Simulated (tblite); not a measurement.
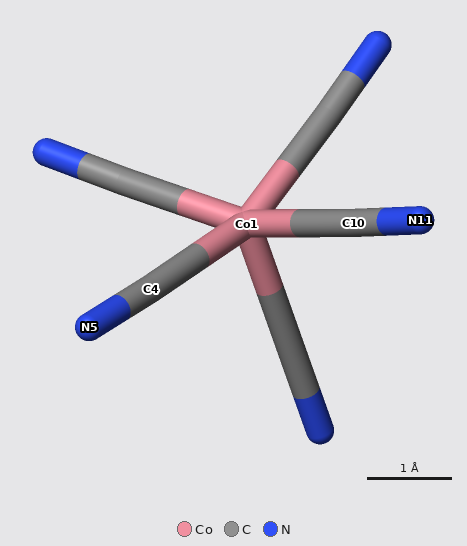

*The structure (stick view, seen at an oblique angle; atoms are numbered from 1 in the order of the input). Sticks mark near contacts.*

Bond lengths as drawn: C–Co 1.85 to 1.91 Å and C–N 1.17 Å.

Polarizability calculation of C5CoN5 (charge −3)

C5CoN5, charge −3, multiplicity 2, computed with GFN1-xTB, R-SCC (tblite 0.8.0).

The geometry comes from this level: GFN2-xTB.

**The input (script.py)**
```python
# GFN1-xTB finite-field polarizability
import json
import numpy as np
from tblite.interface import Calculator
from tblite.library import ffi
from tblite.interface import symbols_to_numbers

symbols = list(map(str, np.loadtxt("geom.xyz", skiprows=2, usecols=0, dtype=str, ndmin=1)))
numbers = np.array(symbols_to_numbers(symbols))
positions = np.loadtxt("geom.xyz", skiprows=2, usecols=(1, 2, 3), ndmin=2) / 0.52917721

def dipole(field):
    xtb = Calculator("GFN1-xTB", numbers, positions, charge=-3, uhf=1)
    xtb.set("verbosity", 0)
    xtb.set("accuracy", 0.1)
    xtb.add("electric-field", ffi.new("double[3]", list(field)))
    return xtb.singlepoint()

F = 0.01  # field step, atomic units
result = dipole([0.0, 0.0, 0.0])
alpha = np.array([(dipole(F * v).get('dipole') - dipole(-F * v).get('dipole')) / (2 * F) for v in np.eye(3)])
print(f"E = {result.get('energy'):.8f} Eh")
print("polarizability tensor (bohr^3)")
for row in alpha:
    print("".join(f"{v:12.4f}" for v in row))
w = np.linalg.eigvalsh((alpha + alpha.T) / 2)
print("principal values", np.round(w, 3), " isotropic %.3f" % w.mean())
out = {k: np.asarray(result.get(k)).tolist() for k in ("energy", "gradient", "charges", "dipole", "orbital-energies", "orbital-occupations")}
out.update(symbols=symbols, positions=(positions * 0.529177210903).tolist(), alpha=alpha.tolist())
json.dump(out, open("results.json", "w"))
```

**File geom.xyz**
```
11
start geometry
Co    -0.000050     0.001800    -0.134750
C     -0.005440    -0.010370     1.771840
N     -0.004720    -0.024700     2.938900
C      1.819620     0.008410    -0.446400
N      2.963280     0.013310    -0.682510
C     -0.003250     1.822340    -0.440540
N     -0.005650     2.966420    -0.674850
C     -1.817850    -0.001850    -0.458410
N     -2.959170    -0.003320    -0.705670
C      0.005840    -1.814550    -0.463740
N      0.007380    -2.957490    -0.703850
```

Launched with:
```bash
python script.py
```

**What the program printed**
```
E = -30.16115429 Eh
polarizability tensor (bohr^3)
    108.7889      0.0456      0.2504
      0.0417    108.8557     -0.0155
      0.2515     -0.0228     73.4555
principal values [ 73.454 108.769 108.878]  isotropic 97.033
```

**Summary**

| quantity | value |
| --- | --- |
| outcome | converged |
| total energy | −30.161154 hartree |
| basis functions | 49 |
| largest force | 0.557 eV/Å |
| hardware | 1 thread of Intel Xeon @ 2.50GHz (Skylake/Cascade Lake), 189 GiB of memory available, shared host |
| peak memory | 0.068 GiB |

**Notes**

Settings chosen away from the usual ones: displacement. These settings are looser than, or depart from, a standard set-up, so the numbers are not reference values for this system. The record of the run, not the program, notes: no spin polarisation.

Cost: the tblite run behind this (11 atoms in its input) needed 0.33 s of wall time on one thread of Intel Xeon at 2.5 GHz (Skylake/Cascade Lake). The machine was shared with other jobs, which can slow a run.
